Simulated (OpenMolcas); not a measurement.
# One shape, several levels: AgSH (SMILES [SH][Ag])

Aim: a comparison of 3 runs (B2PLYP/3-21G, PBE0/def2-SVP, CCSD(T)/def2-SVP) of AgSH. 

Program for the calculation: OpenMolcas 26.06.

6 further runs of the same task are left out: 2 that didn't finish, 4 set aside as unsound or not needed.

**1. The system as given**

The species is AgSH (3 atoms), meant as a singlet with charge 0. SMILES: `[SH][Ag]`. Geometry: a GFN2-xTB relaxation, a rough one for these elements and not checked as a minimum.

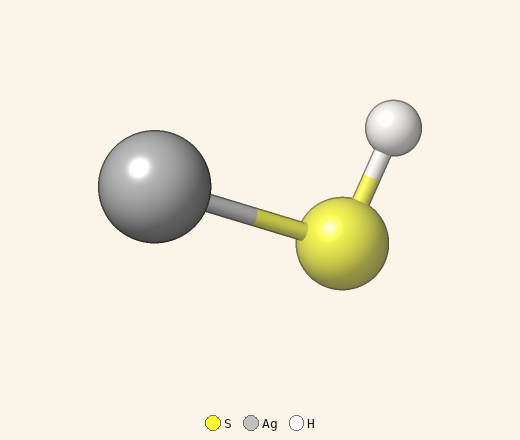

Viewed from a chosen angle; sulfur yellow, silver light grey, hydrogen white.

**2. A single-point energy at B2PLYP/3-21G (run 1)**

Contents of mol.input:

```
* AgHS Kohn-Sham DFT

&GATEWAY
  BASLIB
  $CurrDir
  COORD
  3
  angstrom
  S       -0.449110      -0.641260      -0.326480
  Ag       1.433670       0.075270       0.797760
  H       -0.984560       0.565990      -0.471280
  BASIS
  3-21G
  GROUP
  NoSym

&SEWARD
  GRIDINPUT
  Grid=UltraFine
  End of Grid

&SCF
  KSDFT
  B2PLYP_SCF
  THRESHOLDS
  1e-10 1e-07 1e-07 1e-05
  PRORBITALS
  1

&MBPT2
  FROZEN
  19
```

The basis set 3-21G is read from a file made from the Basis Set Exchange's data (not shown).

Started as:

```console
export MOLCAS_MEM=1860
pymolcas mol.input > mol.log
```

Output:

```text
--- Start Module: gateway ---
[...]
--- Stop Module: gateway /rc=_RC_ALL_IS_WELL_ ---
[...]
      Basis functions           51
[...]
--- Start Module: scf ---
[...]
       Convergence after  14 Iterations
[...]
::    Total KS-DFT energy                           -5571.9198162549
[...]
      Total spin, S                                     0.0000000000
[...]
      Total electronic charge=   64.000000
      Total            charge=   -0.000000
[...]
      Dipole Moment (debye):
      Origin of the operator (angstrom)=    0.9859   -0.0850    0.5317
                   X=  4.7349E+00               Y=  2.7734E+00               Z=  2.9477E+00           Total=  6.2289E+00
      Quadrupole Moment (debye*angstrom):
[...]
--- Stop Module: scf /rc=_RC_ALL_IS_WELL_ ---
[...]
--- Start Module: mbpt2 ---
[...]
 ###    WARNING: MP2 implementation intended for RHF references only         ###
 ###############################################################################
MBPT2 WARNING: Reference function according to RunFile:KS-DFT
I'll assume you know what you're doing and continue
WARNING!
Default frozen orbitals as non valence orbitals is overwritten by user input.
Default values:  20
[...]
       Reference weight ( Cref**2 )         =        0.90970
::    Total MBPT2 energy                            -5572.1310827309
[...]
      Total MBPT2 calculations                           0.06      0.08
--- Stop Module: mbpt2 /rc=_RC_ALL_IS_WELL_ ---
[...]
```

Run time: 5.7 s. Hardware: 1 thread of Arm Neoverse V1, shared host; peak memory 0.38 GiB.

**3. Energy and forces at PBE0/def2-SVP (core potential) (run 2)**

Contents of calc.inp:

```
>>> EXPORT MOLCAS_PRINT=2
&gateway
baslib=$CurrDir
coord
3
angstrom
S       -0.449110      -0.641260      -0.326480
Ag       1.433670       0.075270       0.797760
H       -0.984560       0.565990      -0.471280
basis=def2-SVP
group=NoSym
&seward
gridinput
Grid=UltraFine
End of Grid
&scf
ksdft=PBE0
thresholds=1e-10 1e-07 1e-07 1e-05
prorbitals=1
&alaska
```

The basis set def2-SVP is read from a file made from the Basis Set Exchange's data (not shown).

Started as:

```console
export MOLCAS_MEM=1860
pymolcas calc.inp > calc.log
```

Output:

```text
--- Start Module: gateway ---
[...]
--- Stop Module: gateway /rc=_RC_ALL_IS_WELL_ ---
[...]
      Basis functions           54
[...]
--- Start Module: scf ---
[...]
       Convergence after  15 Iterations
[...]
::    Total KS-DFT energy                            -545.4907551317
[...]
      Total spin, S                                     0.0000000000
[...]
      Total electronic charge=   36.000000
      Total            charge=   -0.000000
[...]
      Dipole Moment (debye):
      Origin of the operator (angstrom)=    0.9859   -0.0850    0.5317
                   X=  3.0644E+00               Y=  1.9577E+00               Z=  1.9279E+00           Total=  4.1159E+00
      Quadrupole Moment (debye*angstrom):
[...]
--- Stop Module: scf /rc=_RC_ALL_IS_WELL_ ---
[...]
--- Start Module: alaska ---
[...]
 *              Molecular gradients               *
 **************************************************
  Irreducible representation: a
 ------------------------------------------------------------------------------------------
                              X                       Y                       Z
 ------------------------------------------------------------------------------------------
  S1               -7.26257320675217E-04    1.42565364790705E-02    1.36800072418986E-03
  AG2              -3.85093917317825E-03   -2.01271065857700E-03   -2.36729305641070E-03
  H3                4.57719649389876E-03   -1.22438258204971E-02    9.99292332261481E-04
 ------------------------------------------------------------------------------------------
--- Stop Module: alaska /rc=_RC_ALL_IS_WELL_ ---
[...]
```

Wall time 9 s (1 thread of Arm Neoverse V1, shared host); peak memory 0.39 GiB.

**4. A single-point energy at CCSD(T)/def2-SVP (core potential) (run 3)**

Contents of job.input:

```
&GATEWAY
BasLib=$CurrDir
BasisSet
S.def2-SVP....
S1 -0.449110 -0.641260 -0.326480 angstrom
End of Basis
BasisSet
Ag.def2-SVP....
Ag2 1.433670 0.075270 0.797760 angstrom
End of Basis
BasisSet
H.def2-SVP....
H3 -0.984560 0.565990 -0.471280 angstrom
End of Basis
&SEWARD
&SCF
Thresholds=1e-10 1e-07 1e-07 1e-05
PrOrbitals=1
&RASSCF
FileOrb=$Project.ScfOrb
Spin=1
Nactel=0 0 0
Inactive=18
Ras2=0
OutOrbitals=Canonical
OrbListing=Nothing
&MOTRA
JobIph
Frozen=5
&CCSDT
CCT
Triples=2
Iterations=80
Accuracy=1e-08
Extrapolation=5 4
```

The basis set def2-SVP is read from a file made from the Basis Set Exchange's data (not shown).

Started as:

```console
export MOLCAS_MEM=1860
pymolcas job.input > job.log
```

Output:

```text
--- Start Module: gateway ---
[...]
--- Stop Module: gateway /rc=_RC_ALL_IS_WELL_ ---
[...]
      Basis functions           54
[...]
       Convergence after  16 Iterations
[...]
::    Total SCF energy                               -544.0874086898
[...]
      Total spin, S                                     0.0000000000
[...]
      Number of active orbitals                  0
[...]
      Spin quantum number                      0.0
[...]
      Active orbitals                            0
[...]
      Number of CSFs                             1
[...]
      Number of root(s) required                 1
[...]
      Convergence after  4 iterations
[...]
      Natural orbitals and occupation numbers for root  1
      ************************************************************************************************************************
      *                                                    Final results                                                     *
      ************************************************************************************************************************
[...]
::    RASSCF root number  1 Total energy:   -544.08740869
[...]
      Total electronic charge=   36.000000
      Total            charge=   -0.000000
[...]
      Dipole Moment (debye):
      Origin of the operator (angstrom)=    0.9859   -0.0850    0.5317
                   X=  4.4793E+00               Y=  2.4653E+00               Z=  2.7690E+00           Total=  5.8146E+00
      Quadrupole Moment (debye*angstrom):
[...]
--- Start Module: motra ---
[...]
--- Stop Module: motra /rc=_RC_ALL_IS_WELL_ ---
--- Start Module: ccsdt ---
[...]
      Convergence after                    21  Iterations
      Total energy (diff) :    -544.55771839      -0.00000001
[...]
 METHOD                       : CCSD+T(CCSD)+<T3(1)WT1> = CCSD(T)
[...]
       CCSD     =      -544.5577183890821
[...]
```

Wall time 14 s (1 thread of Arm Neoverse V1, shared host); peak memory 0.39 GiB.

**5. The series**

```csv
run,level,task,frozen core orbitals,energy (Eh),dipole moment (D) of the reference,HOMO energy (eV),LUMO energy (eV),wall time
1,B2PLYP/3-21G,energy,19,-5571.976858,6.23,-6.82,-1.56,5.7 s
2,PBE0/def2-SVP (core potential),gradient,–,-545.490755,4.12,-6.21,-2.65,9 s
3,CCSD(T)/def2-SVP (core potential),energy,5,-544.572013,5.81,-8.48,-0.14,14 s
```

**6. Results**

| quantity | value |
| --- | --- |
| run 3: total energy | -544.57201 Eh |
| run 3: dipole moment (mean-field density) | 5.81 D |
| run 3: HOMO energy (Hartree–Fock orbitals) | -8.48 eV |
| run 3: LUMO energy (Hartree–Fock orbitals) | -0.14 eV |
| run 3: HOMO–LUMO gap (Hartree–Fock orbitals) | 8.34 eV |
| run 3: correlation energy (5 core orbitals frozen) | -484.6 mEh |
| run 3: (T) correction | -14.30 mEh |

**Reading.** For B2PLYP the log adds the whole second-order term; the table takes 0.27 of it, as the functional is defined. Totals of different functionals can't be ranked against each other. Some runs of one species differ in core potentials or relativity; totals across that change don't compare. In run 1 relativity is left out where basis or elements ask for it. All runs together took 29 s, the longest 14 s.
